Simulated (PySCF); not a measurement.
## Electronic structure of C3H6FNSi (SMILES N#C[SiH2]CCF) in real space

```json
{"atom": "N", "x (Å)": "2.6652", "y (Å)": "-1.4747", "z (Å)": "-0.7685"}
{"atom": "C", "x (Å)": "2.0363", "y (Å)": "-0.5455", "z (Å)": "-0.5373"}
{"atom": "Si", "x (Å)": "0.9817", "y (Å)": "0.9524", "z (Å)": "-0.1562"}
{"atom": "C", "x (Å)": "-0.5442", "y (Å)": "0.2605", "z (Å)": "0.7601"}
{"atom": "C", "x (Å)": "-1.3432", "y (Å)": "-0.7032", "z (Å)": "-0.1007"}
{"atom": "F", "x (Å)": "-1.7475", "y (Å)": "-0.0797", "z (Å)": "-1.2596"}
{"atom": "H", "x (Å)": "0.6365", "y (Å)": "1.5742", "z (Å)": "-1.4306"}
{"atom": "H", "x (Å)": "1.7587", "y (Å)": "1.8101", "z (Å)": "0.7402"}
{"atom": "H", "x (Å)": "-1.1954", "y (Å)": "1.0824", "z (Å)": "1.0618"}
{"atom": "H", "x (Å)": "-0.2489", "y (Å)": "-0.2650", "z (Å)": "1.6690"}
{"atom": "H", "x (Å)": "-2.2556", "y (Å)": "-1.0455", "z (Å)": "0.4001"}
{"atom": "H", "x (Å)": "-0.7423", "y (Å)": "-1.5668", "z (Å)": "-0.4044"}
```

Geometry: GFN2-xTB.

Method: PBE0/pcSseg-1, SCF density, gas phase, non-relativistic in PySCF 2.14.0.

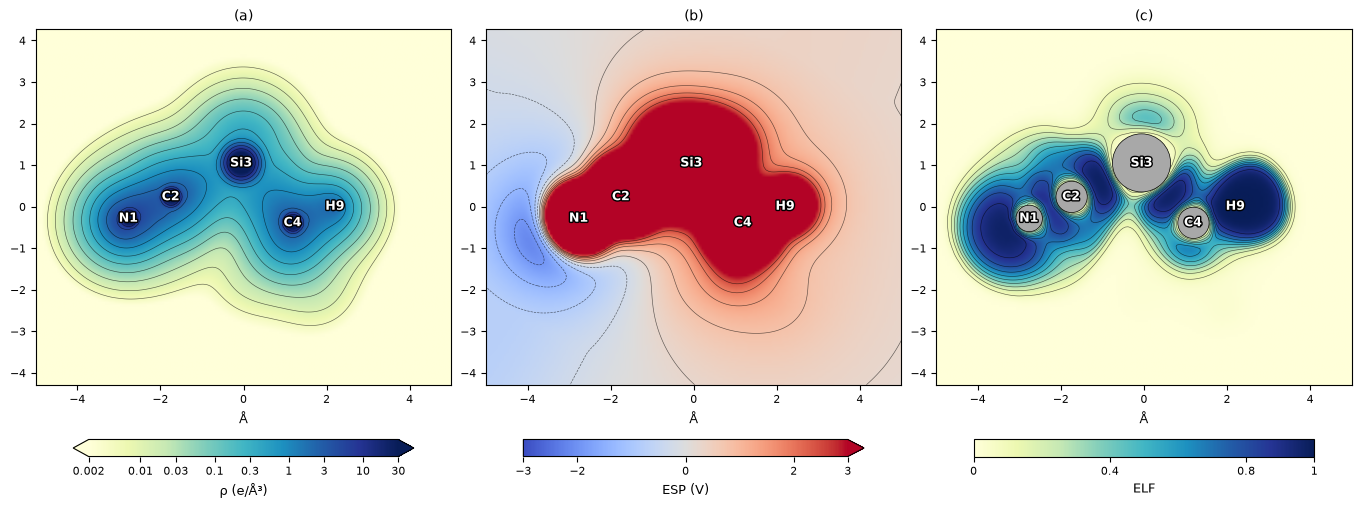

Figure 1. (a) electron density; (b) molecular electrostatic potential; (c) ELF on the plane of atoms C2, Si3 and C4. Grey discs cover the atomic cores in the ELF map.

**Interpret the plot.**

The section cuts through N, C, Si and H sites. C–N (1.15 Å): the density is about 3.6 e/Å³ at the midpoint; the ELF peaks at about 0.85 between the atoms: a short, multiple covalent bond. C–Si (1.87 Å): ρ at the midpoint is about 0.88 e/Å³; the ELF peaks at about 1 between the atoms; a shared electron pair. C–H (1.09 Å): the density is about 1.9 e/Å³ at the midpoint; the ELF climbs to about 1 towards the hydrogen, as it does in any bond to H; a covalent bond by its length. The ELF also peaks beside N1, away from the bonds: lone-pair regions. In this plane, outside the dense part of the molecule, the potential is most negative (−2.1 V) near N1.

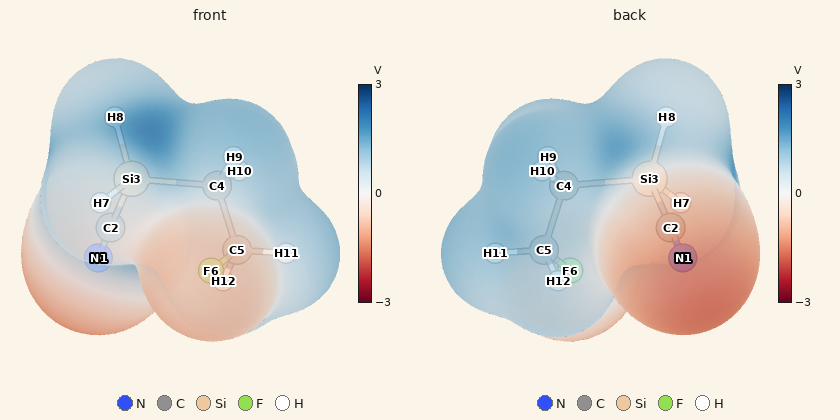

Figure 2. The molecular electrostatic potential painted on the density surface at 0.002 e/bohr³, seen from the front and from behind; the colour scale runs from red (negative) to blue (positive).

**Where is the surface potential most negative and most positive?**

The most negative region (about −1.7 V) lies over N1, the most positive (about +1.9 V) over Si3. N1 is a likely acceptor of a hydrogen bond.

**How polar is the molecule by this calculation?**

Its dipole moment is 3.79 D.

The PBE0/pcSseg-1 NMR shielding run behind this (12 atoms in its input) took 30 s of wall time on one thread of Arm Neoverse N1, with a peak memory of 0.67 GiB. The host was shared, so the time is rough.
